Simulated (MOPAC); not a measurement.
**Run report: SnNH₃S₂, property calculation**

SnNH₃S₂, computed with PM6-D3H4X, closed shell, dispersion D3H4X, in an applied electric field, COSMO solvent dmf (MOPAC 23.2.5).

The geometry comes from this level: PBE0-D4/def2-TZVP.

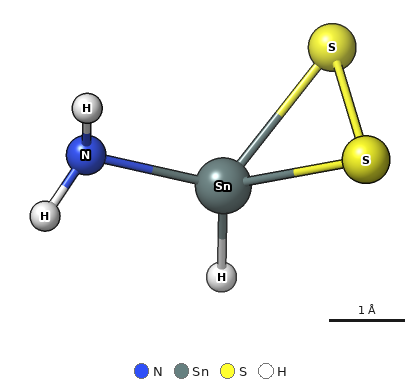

Figure 1. The input geometry (ball-and-stick view, seen at a tilt). Sticks mark near contacts.

### Input file (run.mop)
```
PM6-D3H4X EPS=37.2 DENSITY SINGLET VECTORS FIELD=(0.5,0.5,0.2) 1SCF BONDS MULLIK AUX(PRECISION=9) THREADS=1
H3NS2Sn properties

N
Sn 1 r2
S 2 r3 1 a3
S 3 r4 2 a4 1 d4
H 1 r5 2 a5 3 d5
H 1 r6 5 a6 2 d6
H 2 r7 1 a7 5 d7

r2 2.002596
r3 2.357735
a3 115.162720
r4 2.178140
a4 63.020550
d4 110.628300
r5 1.011850
a5 114.292440
d5 -168.092130
r6 1.012257
a6 108.847280
d6 -126.953350
r7 1.690240
a7 111.989290
d7 46.349730
```

Machine: 1 thread of Arm Neoverse N1, 16 GiB of memory available, shared host.

Launched with:
```bash
mopac run.mop
```

### Log
```
MOPAC v23.2.5
PM6-D3H4X CALCULATION RESULTS

 *  PM6-D3H4   - CORRECT DISPERSION AND HYDROGEN BOND TERMS USING THE D3H4 METHOD
 *  SINGLET    - SPIN STATE DEFINED AS A SINGLET
 *  FIELD      - AN EXTERNAL ELECTRIC FIELD IS TO BE USED
 *  EPS=37.2   - USE COSMO IMPLICIT SOLVATION MODEL
 *  1SCF       - DO 1 SCF AND THEN STOP
 *  THREADS=1  - MULTI-THREADING NOT USED
 *  AUX        - OUTPUT AUXILIARY INFORMATION
 *  VECTORS    - FINAL EIGENVECTORS TO BE PRINTED
 *  DENSITY    - FINAL DENSITY MATRIX TO BE PRINTED
 *  BONDS      - FINAL BOND-ORDER MATRIX TO BE PRINTED
 *  MULLIK     - THE MULLIKEN ANALYSIS TO BE PERFORMED
PM6-D3H4X EPS=37.2 DENSITY SINGLET VECTORS FIELD=(0.5,0.5,0.2) 1SCF BONDS MULLIK AUX(PRECISION=9) THREADS=1 SYMMETRY
 H3NS2Sn properties

  ATOM    CHEMICAL      BOND LENGTH      BOND ANGLE     TWIST ANGLE
 NUMBER    SYMBOL       (ANGSTROMS)      (DEGREES)       (DEGREES)
   (I)                     NA:I           NB:NA:I       NC:NB:NA:I       NA    NB    NC
     1       N          0.00000000       0.0000000       0.0000000        0     0     0
     2      Sn          2.00259600  *    0.0000000       0.0000000        1     0     0
     3       S          2.35773500  *  115.1627200  *    0.0000000        2     1     0
     4       S          2.17814000  *   63.0205500  *  110.6283000  *     3     2     1
     5       H          1.01185000  *  114.2924400  * -168.0921300  *     1     2     3
     6       H          1.01225700  *  108.8472800  * -126.9533500  *     1     5     2
     7       H          1.69024000  *  111.9892900  *   46.3497300  *     2     1     5

          CARTESIAN COORDINATES

    NO.       ATOM           X           Y           Z

     1         N          0.0000      0.0000      0.0000
     2        Sn          2.0026      0.0000      0.0000
     3         S          3.0051      2.1340      0.0000
     4         S          3.2039      0.9488      1.8166
     5         H         -0.4163     -0.9024      0.1903
     6         H         -0.3904      0.6814      0.6387
     7         H          2.6355     -1.2925     -0.8864

           Empirical Formula: H3 N Sn S2  =     7 atoms

      MOLECULAR POINT GROUP   :   C1

 SINGLET STATE CALCULATION

      RHF CALCULATION, NO. OF DOUBLY OCCUPIED LEVELS = 12

          THE ELECTRIC FIELD IS   0.50000   0.50000   0.20000 VOLTS/ANGSTROM

 -------------------------------------------------------------------------------
 PM6-D3H4X EPS=37.2 DENSITY SINGLET VECTORS FIELD=(0.5,0.5,0.2) 1SCF BONDS MULLIK AUX(PRECISION=9) THREADS=1 SYMMETRY
 H3NS2Sn properties

     1SCF WAS SPECIFIED, SO BFGS WAS NOT USED
     SCF FIELD WAS ACHIEVED

                              PM6-D3H4X CALCULATION

          FINAL HEAT OF FORMATION =        -25.43780 KCAL/MOL =    -106.43174 KJ/MOL
          VAN DER WAALS AREA      =        135.41 SQUARE ANGSTROMS

          DIELECTRIC ENERGY       =         -1.79864 EV
          COSMO AREA              =        135.41 SQUARE ANGSTROMS
          COSMO VOLUME            =        131.52 CUBIC ANGSTROMS

          IONIZATION POTENTIAL    =         10.299251 EV
          HOMO LUMO ENERGIES (EV) =        -10.299 -4.225
          NO. OF FILLED LEVELS    =         12
          MOLECULAR WEIGHT        =        199.8404         POINT GROUP:  C1

          MOLECULAR DIMENSIONS (Angstroms)

            Atom       Atom       Distance
            H     5    S     3     4.57839
            H     7    H     6     3.78777
            N     1    S     4     2.34088

          SCF CALCULATIONS        =          2

          WALL-CLOCK TIME         =      0.027 SECONDS
          COMPUTATION TIME        =      0.023 SECONDS

  ATOM    CHEMICAL      BOND LENGTH      BOND ANGLE     TWIST ANGLE
 NUMBER    SYMBOL       (ANGSTROMS)      (DEGREES)       (DEGREES)
   (I)                     NA:I           NB:NA:I       NC:NB:NA:I       NA    NB    NC
     1       N          0.00000000       0.0000000       0.0000000        0     0     0
     2      Sn          2.00259600  *    0.0000000       0.0000000        1     0     0
     3       S          2.35773500  *  115.1627200  *    0.0000000        2     1     0
     4       S          2.17814000  *   63.0205500  *  110.6283000  *     3     2     1
     5       H          1.01185000  *  114.2924400  * -168.0921300  *     1     2     3
     6       H          1.01225700  *  108.8472800  * -126.9533500  *     1     5     2
     7       H          1.69024000  *  111.9892900  *   46.3497300  *     2     1     5

                             CARTESIAN COORDINATES

   1    N        0.000000000     0.000000000     0.000000000
   2   Sn        2.002596000     0.000000000     0.000000000
   3    S        3.005082448     2.133995139     0.000000000
   4    S        3.203885881     0.948840533     1.816639649
   5    H       -0.416269118    -0.902411941     0.190297484
   6    H       -0.390384803     0.681426260     0.638687868
   7    H        2.635478096    -1.292537917    -0.886406928

           Empirical Formula: H3 N Sn S2  =     7 atoms

      MOLECULAR POINT GROUP   :   C1

                EIGENVECTORS

   Root No.       4         5         6         7         8         9        10        11

                 4 A       5 A       6 A       7 A       8 A       9 A      10 A      11 A

               -17.436   -16.428   -14.483   -14.174   -13.763   -12.692   -12.391   -11.694

  S   N    1   -0.0249   -0.0302    0.1012    0.0552    0.0344   -0.0928   -0.0958    0.0059
  Px  N    1    0.3233   -0.0375    0.5051    0.2592    0.0472   -0.0678   -0.3174    0.0037
  Py  N    1    0.0332    0.7252    0.1605    0.0047    0.1703    0.0202    0.0270    0.0006
  Pz  N    1   -0.0769    0.2213   -0.1991   -0.1127   -0.0266    0.2023    0.1096   -0.0119
  S  Sn    2    0.6473   -0.0604    0.1065   -0.0081    0.1365    0.1441    0.1480   -0.0062
  Px Sn    2    0.0457    0.0014   -0.3184   -0.1885    0.0776    0.0866    0.2087   -0.0012
  Py Sn    2    0.0241    0.1781   -0.0709    0.0485   -0.2270   -0.2729   -0.1559    0.0051
  Pz Sn    2   -0.0166    0.0742   -0.1038    0.0180   -0.1887    0.1200   -0.2530    0.0018
  S   S    3   -0.1375   -0.0402    0.1139   -0.1136   -0.0072    0.0527   -0.0152    0.0027
  Px  S    3   -0.1971   -0.0850   -0.0827   -0.0267    0.6071    0.1658   -0.4084   -0.5604
  Py  S    3   -0.3528   -0.0718    0.4088   -0.0353   -0.0624    0.6244   -0.0342    0.2677
  Pz  S    3   -0.0945    0.0076   -0.1654    0.6416    0.0315    0.2776    0.0653    0.2339
  x2  S    3   -0.0344   -0.0038    0.0540    0.0029   -0.0364    0.0361    0.0222    0.0606
  xz  S    3    0.0039    0.0001    0.0016   -0.0065    0.0045   -0.0386    0.0216    0.0440
  z2  S    3   -0.0383   -0.0084    0.0025    0.0496    0.0357    0.0308   -0.0053   -0.0434
  yz  S    3    0.0160   -0.0010    0.0353   -0.1027   -0.0102   -0.0743    0.0223   -0.0466
  xy  S    3    0.0481    0.0154   -0.0048   -0.0085   -0.0699   -0.0587    0.0416    0.0200
  S   S    4   -0.1282   -0.0287    0.1381   -0.1138   -0.0029   -0.0372    0.0289   -0.0037
  Px  S    4   -0.1963   -0.0694    0.0421   -0.0980    0.5675   -0.3897    0.0054    0.6127
  Py  S    4   -0.2268   -0.0107    0.0668    0.5611    0.0910   -0.2154    0.4407   -0.2990
  Pz  S    4   -0.2352   -0.0391    0.4751   -0.2516   -0.1274   -0.1638    0.3573   -0.2669
  x2  S    4    0.0032    0.0058    0.0183    0.0097   -0.0435   -0.0122    0.0307   -0.0842
  xz  S    4    0.0386    0.0108   -0.0294    0.0143   -0.0434    0.0235   -0.0169    0.0162
  z2  S    4    0.0125    0.0032   -0.0493    0.0514    0.0399   -0.0462    0.0132    0.0025
  yz  S    4    0.0434    0.0029   -0.0081   -0.0969   -0.0214    0.0366   -0.0592    0.0377
  xy  S    4    0.0280    0.0041   -0.0091   -0.0283   -0.0405    0.0623   -0.0440   -0.0655
  S   H    5   -0.1091   -0.3942   -0.2265   -0.0717   -0.1090    0.0062    0.0660   -0.0012
  S   H    6   -0.1000    0.4334   -0.1194   -0.1053    0.0701    0.1018    0.1409   -0.0050
  S   H    7    0.2857   -0.1298    0.0429   -0.0953    0.3212    0.2711    0.4407   -0.0111

   Root No.      12        13        14        15        16        17        18        19

                12 A      13 A      14 A      15 A      16 A      17 A      18 A      19 A

               -10.299    -4.225    -1.931    -1.270    -0.880    -0.753    -0.720    -0.622

  S   N    1   -0.2503    0.0070   -0.0632    0.0196   -0.0115   -0.0221    0.0163   -0.0544
  Px  N    1    0.3232   -0.0034   -0.2064    0.0630    0.0405   -0.0386    0.0294   -0.1142
  Py  N    1   -0.2383    0.0075   -0.0022   -0.0027   -0.0243    0.0030   -0.0018    0.0048
  Pz  N    1    0.7857   -0.0182   -0.1141    0.0393    0.0694   -0.0154    0.0117   -0.0535
  S  Sn    2    0.1168   -0.0044    0.4867   -0.1514   -0.0562    0.0252   -0.0278    0.2385
  Px Sn    2   -0.1626    0.0023    0.1483   -0.0414   -0.0238   -0.0461    0.0271    0.0053
  Py Sn    2   -0.0070   -0.0217    0.3581   -0.0854    0.1261    0.0117   -0.0148    0.1077
  Pz Sn    2    0.1744    0.0253    0.1741   -0.0776   -0.2555    0.0083   -0.0057    0.0574
  S   S    3    0.0051    0.0694   -0.0643    0.0147   -0.0263   -0.0013    0.0036   -0.0297
  Px  S    3    0.0224    0.1050    0.1742    0.0080    0.0576    0.0933   -0.0408    0.0246
  Py  S    3   -0.0681   -0.2944    0.2731   -0.0557    0.1441   -0.0447    0.0119    0.0694
  Pz  S    3   -0.0387    0.5931    0.0681    0.1008   -0.0223   -0.0367    0.0142    0.0154
  x2  S    3    0.0030    0.0001   -0.1346    0.1673   -0.3190    0.7313   -0.2373    0.1532
  xz  S    3    0.0063   -0.0547   -0.0328    0.1421    0.2098    0.2449    0.4887    0.4901
  z2  S    3   -0.0023   -0.1277   -0.2539   -0.2107   -0.1900   -0.2044   -0.4336    0.5515
  yz  S    3    0.0139    0.0830    0.1003    0.6765    0.1472   -0.3829   -0.1017    0.3161
  xy  S    3    0.0065    0.0296    0.2388    0.1632    0.4941    0.3727   -0.4454   -0.1625
  S   S    4   -0.0112   -0.0643   -0.0560    0.0233    0.0374   -0.0010    0.0015   -0.0246
  Px  S    4    0.1812    0.0095    0.1649   -0.0287   -0.1010    0.0099   -0.0047    0.0350
  Py  S    4    0.1082   -0.4505    0.1684    0.0630   -0.0822   -0.0085    0.0065   -0.0161
  Pz  S    4    0.1112    0.5327    0.1692   -0.1322   -0.1345   -0.0075    0.0055    0.0327
  x2  S    4    0.0034   -0.0710    0.0786   -0.0126    0.0517    0.1370    0.2344   -0.1072
  xz  S    4   -0.0064   -0.0205    0.1647   -0.1040   -0.2818   -0.0897   -0.2826   -0.0444
  z2  S    4    0.0111    0.0270    0.0465   -0.4046    0.1092   -0.0184    0.2182   -0.0565
  yz  S    4   -0.0155   -0.1406    0.2245    0.3604   -0.4097   -0.1030    0.0355   -0.3826
  xy  S    4   -0.0201    0.0058    0.0789    0.1782   -0.3679    0.1494    0.3452    0.1392
  S   H    5    0.0872   -0.0057    0.0713   -0.0198    0.0151    0.0114   -0.0092    0.0399
  S   H    6    0.0850   -0.0026    0.0059   -0.0024    0.0083    0.0098   -0.0069    0.0202
  S   H    7   -0.0926    0.0027   -0.2719    0.0788    0.0309    0.0129   -0.0008   -0.1452

              NET ATOMIC CHARGES AND DIPOLE CONTRIBUTIONS

  ATOM NO.   TYPE          CHARGE      No. of ELECS.   s-Pop       p-Pop       d-Pop
    1          N          -0.778400        5.7784     1.61947     4.15893
    2         Sn           1.609548        2.3905     1.11112     1.27933
    3          S          -0.731608        6.7316     1.96672     4.64869     0.11620
    4          S          -0.673939        6.6739     1.96926     4.58686     0.11782
    5          H           0.306623        0.6934     0.69338
    6          H           0.246158        0.7538     0.75384
    7          H           0.021618        0.9784     0.97838
 DIPOLE           X         Y         Z       TOTAL
 POINT-CHG.    -6.250   -11.228    -4.937    13.766
 HYBRID         1.034     2.879     2.427     3.905
 SUM           -5.216    -8.349    -2.511    10.160

                     DENSITY MATRIX IS

               S  N  1   PX  N  1   PY  N  1   PZ  N  1    S Sn  2   PX Sn  2
 ------------------------------------------------------------------------------
  S  N    1   1.619465
 PX  N    1   0.000876   1.281366
 PY  N    1   0.063311  -0.025063   1.281151
 PZ  N    1  -0.278741   0.077128  -0.126367   1.596418
  S Sn    2   0.145356   0.498220  -0.011485   0.144587   1.111122
 PX Sn    2  -0.355210  -0.624101   0.030911  -0.064630   0.035722   0.521368
 PY Sn    2   0.046231   0.068017   0.146946  -0.051156  -0.159306  -0.096936
 PZ Sn    2  -0.071846   0.127601  -0.083319   0.355692  -0.079125  -0.105537
  S  S    3  -0.002500  -0.010053  -0.015420   0.004632   0.066290   0.060279
 PX  S    3   0.040278   0.086255   0.017314   0.021397  -0.164389  -0.004447
 PY  S    3   0.015753   0.059098   0.036152  -0.000042  -0.267622  -0.193523
 PZ  S    3  -0.000622   0.005957   0.003432  -0.000528  -0.036909  -0.031102
 X2  S    3   0.001052   0.013868  -0.001816   0.006206  -0.029031  -0.032479
 XZ  S    3  -0.000082  -0.002820  -0.000953  -0.001940   0.003489   0.003006
 Z2  S    3   0.004794   0.004937   0.000871  -0.003328  -0.029768  -0.012351
 YZ  S    3  -0.003179  -0.003819  -0.002195   0.004186   0.009943   0.004200
 XY  S    3  -0.005200  -0.000047  -0.003163   0.002890   0.039186   0.004435
  S  S    4   0.012943  -0.013266   0.002960  -0.035551   0.061437   0.077650
 PX  S    4   0.013833   0.094656  -0.008581   0.083634  -0.171972  -0.046793
 PY  S    4  -0.015387   0.039667  -0.007821   0.057462  -0.149056  -0.138865
 PZ  S    4  -0.025673   0.050922  -0.009437   0.084949  -0.190627  -0.189335
 X2  S    4  -0.002452   0.004631  -0.001067   0.004541   0.002004  -0.013087
 XZ  S    4  -0.004277   0.001364  -0.002694   0.005673   0.034088   0.010177
 Z2  S    4  -0.003962  -0.006092  -0.002123   0.006650   0.013417   0.016335
 YZ  S    4  -0.002760  -0.010070   0.001582  -0.002271   0.034618   0.026828
 XY  S    4  -0.000930  -0.003933   0.000324  -0.004446   0.024590   0.011428
  S  H    5   0.441985  -0.315295  -0.744652   0.197013  -0.033930   0.031895
  S  H    6   0.422986  -0.326221   0.559571   0.574300   0.008096   0.050584
  S  H    7  -0.049458  -0.158121   0.031257  -0.048624   0.678454   0.341539

              PY Sn  2   PZ Sn  2    S  S  3   PX  S  3   PY  S  3   PZ  S  3
 ------------------------------------------------------------------------------
 PY Sn    2   0.413039
 PZ Sn    2   0.145544   0.344922
  S  S    3   0.162065  -0.027349   1.966725
 PX  S    3  -0.279818   0.035623   0.022255   1.863677
 PY  S    3  -0.431226   0.064250   0.110997  -0.056492   1.571577
 PZ  S    3  -0.079673   0.098971  -0.076112  -0.155990   0.321870   1.213432
 X2  S    3  -0.022325  -0.000404   0.014722  -0.113105   0.152134   0.037406
 XZ  S    3   0.012293  -0.019854  -0.002625  -0.075410  -0.029025  -0.007360
 Z2  S    3  -0.031678  -0.000054  -0.004061   0.120417   0.035966   0.072285
 YZ  S    3   0.020286  -0.038455   0.019320  -0.009547  -0.089149  -0.216560
 XY  S    3   0.060028  -0.005353  -0.007227  -0.181172  -0.098099  -0.040824
  S  S    4   0.045012   0.142208   0.002133   0.026948  -0.014694   0.079952
 PX  S    4  -0.099957  -0.268314   0.013267  -0.035168  -0.054795  -0.021440
 PY  S    4  -0.015611  -0.262881   0.075981   0.065544  -0.322132   0.539768
 PZ  S    4  -0.126406  -0.255474  -0.056087  -0.158212   0.247080  -0.654701
 X2  S    4   0.015110  -0.003759  -0.012150   0.006922  -0.045315  -0.039705
 XZ  S    4   0.026081   0.036612  -0.003222  -0.062799  -0.010953   0.039431
 Z2  S    4   0.022123  -0.016892   0.010665   0.019001  -0.121177   0.060792
 YZ  S    4  -0.001615   0.040052  -0.031461  -0.018312   0.047082  -0.100037
 XY  S    4  -0.001500   0.046709  -0.003441   0.071350   0.027682  -0.040470
  S  H    5  -0.097992   0.038563   0.012739  -0.037178  -0.044523  -0.005961
  S  H    6   0.024501   0.055667  -0.002461  -0.006226   0.007663   0.000881
  S  H    7  -0.475567  -0.350636  -0.014831   0.035047   0.131206   0.040159

              X2  S  3   XZ  S  3   Z2  S  3   YZ  S  3   XY  S  3    S  S  4
 ------------------------------------------------------------------------------
 X2  S    3   0.022198
 XZ  S    3   0.003025   0.008027
 Z2  S    3  -0.002943  -0.007020   0.016737
 YZ  S    3  -0.006363   0.004160  -0.013632   0.042822
 XY  S    3   0.001124   0.008025  -0.015707   0.013306   0.026413
  S  S    4  -0.000885   0.008039   0.025493  -0.021013  -0.008326   1.969258
 PX  S    4   0.025099   0.091306  -0.031667   0.013542  -0.026169   0.040843
 PY  S    4  -0.012953   0.002742   0.086891  -0.036757   0.007505  -0.024418
 PZ  S    4   0.051622   0.007342  -0.005811   0.153898   0.031827   0.122331
 X2  S    4  -0.004692  -0.005528   0.003842   0.011421   0.006832   0.005015
 XZ  S    4  -0.000033  -0.001538  -0.004590  -0.009248   0.006647  -0.012433
 Z2  S    4  -0.011507   0.004166   0.003343  -0.007054   0.002387  -0.022550
 YZ  S    4   0.001780  -0.000887  -0.014597   0.008885   0.000734   0.011700
 XY  S    4  -0.005700  -0.012514   0.002253   0.000973  -0.004867  -0.001816
  S  H    5  -0.001851   0.001603  -0.002440   0.003043   0.003651  -0.000108
  S  H    6  -0.000903  -0.000262  -0.001501   0.001610  -0.000451  -0.008059
  S  H    7  -0.000964   0.002536   0.007556   0.002921  -0.016817  -0.013495

              PX  S  4   PY  S  4   PZ  S  4   X2  S  4   XZ  S  4   Z2  S  4
 ------------------------------------------------------------------------------
 PX  S    4   1.877149
 PY  S    4  -0.067708   1.455938
 PZ  S    4  -0.101777   0.412416   1.253778
 X2  S    4  -0.143679   0.086266   0.094829   0.021171
 XZ  S    4  -0.073009  -0.048401  -0.076236  -0.001112   0.011628
 Z2  S    4   0.068127   0.088814  -0.069836  -0.002828  -0.000372   0.019564
 YZ  S    4  -0.011354  -0.231250  -0.046274  -0.010723   0.007805  -0.015890
 XY  S    4  -0.189474  -0.084567  -0.018492   0.009584   0.008041  -0.012385
  S  H    5  -0.014190  -0.001043  -0.003516   0.000309   0.001901   0.003068
  S  H    6   0.005889   0.014290   0.020955   0.000432  -0.000194   0.002389
  S  H    7   0.037933   0.089452   0.090946  -0.006190  -0.014941   0.002706

              YZ  S  4   XY  S  4    S  H  5    S  H  6    S  H  7
 ------------------------------------------------------------------
 YZ  S    4   0.037735
 XY  S    4   0.015468   0.027719
  S  H    5   0.000798   0.000167   0.693377
  S  H    6   0.001127  -0.001211  -0.021401   0.753842
  S  H    7  -0.002485  -0.006318   0.018941   0.059041   0.978382

          ATOMIC ORBITAL ELECTRON POPULATIONS

     Atom    s        px        py        pz      x^2-y^2     xz        z^2       yz        xy
    1  N   1.61947   1.28137   1.28115   1.59642
    2 Sn   1.11112   0.52137   0.41304   0.34492
    3  S   1.96672   1.86368   1.57158   1.21343   0.02220   0.00803   0.01674   0.04282   0.02641
    4  S   1.96926   1.87715   1.45594   1.25378   0.02117   0.01163   0.01956   0.03774   0.02772
    5  H   0.69338
    6  H   0.75384
    7  H   0.97838

          BONDING CONTRIBUTION OF EACH M.O.

  0.4336  1.3714  0.0837  1.3026  1.9051  1.5194  1.5420  0.7476  0.8935  1.1406
  0.0378  0.6521 -1.7064 -1.3550 -0.1600 -0.1455 -0.0135 -0.0280 -0.2651 -0.0080
 -0.0973 -0.1892 -0.0227 -0.1537 -0.7370 -1.4171 -1.6792 -1.8323 -1.8192

            (VALENCIES)   BOND ORDERS

     1  N     (2.894)     2 Sn 0.997     6  H 0.928     5  H 0.888     4  S 0.034     7  H 0.031     3  S 0.016

     2 Sn     (2.836)     1  N 0.997     7  H 0.926     3  S 0.471     4  S 0.421     5  H 0.013

     3  S     (1.546)     4  S 1.034     2 Sn 0.471     7  H 0.021     1  N 0.016

     4  S     (1.509)     3  S 1.034     2 Sn 0.421     1  N 0.034     7  H 0.018

     5  H     (0.906)     1  N 0.888     2 Sn 0.013

     6  H     (0.939)     1  N 0.928

     7  H     (1.000)     2 Sn 0.926     1  N 0.031     3  S 0.021     4  S 0.018

           MULLIKEN POPULATION ANALYSIS

        MULLIKEN POPULATIONS AND CHARGES

      NO.  ATOM   POPULATION      CHARGE
        1    N     5.964234     -0.964234
        2   Sn     2.121302      1.878698
        3    S     6.843266     -0.843266
        4    S     6.771086     -0.771086
        5    H     0.620874      0.379126
        6    H     0.692164      0.307836
        7    H     0.987073      0.012927

 *                    *
 * JOB ENDED NORMALLY *
 *                    *

 TOTAL JOB TIME:             0.04 SECONDS

 == MOPAC DONE ==
```

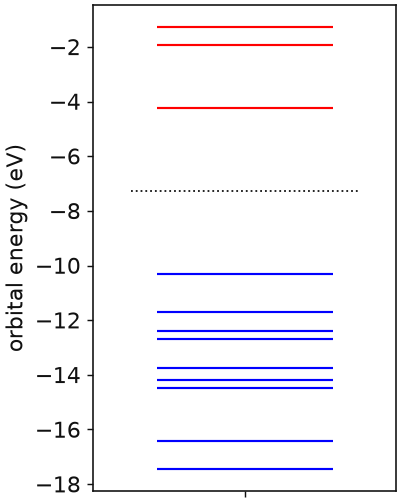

Figure 2. Orbital energies near the frontier; the dotted line parts filled from empty levels, and levels within 0.02 eV of each other stand side by side. Highest filled −10.30 eV, lowest empty −4.23 eV, 6.07 eV apart.

### Results in brief

- outcome: converged
- heat of formation: −25.44 kcal/mol
- basis functions: 29
- HOMO: −10.30 eV
- LUMO: −4.22 eV
- dipole moment: 10.16 D
- peak memory: 0.072 GiB

### Remarks

Settings chosen away from the usual ones: field. MOPAC's energies along a path are heats of formation.
